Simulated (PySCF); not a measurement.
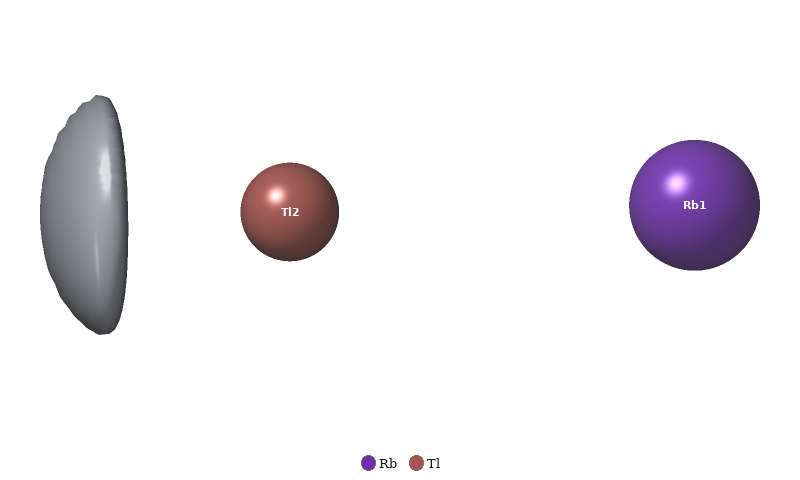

The picture shows: RbTl. Isosurface of the ELF at 0.75 (grey), seen from one side. Core shells and regions of very low density are left out.

Core potentials replace the inner electrons of Rb and Tl.

These are results of PySCF 2.14.0, PBE0/def2-SVPD, non-relativistic Hamiltonian with scalar-relativistic core potentials where named, at a bond length of 3.942 Å, not measurements.

### What do the ELF domains correspond to?

The surface consists of one lobe on Tl, pointing away from the bonds (lone pairs).

Values along some short contacts:
Rb–Tl (3.94 Å): the ELF peaks at about 0.70 in the valence shell of Tl, 1.8 Å from its nucleus, and is about 0.50 at the midpoint.
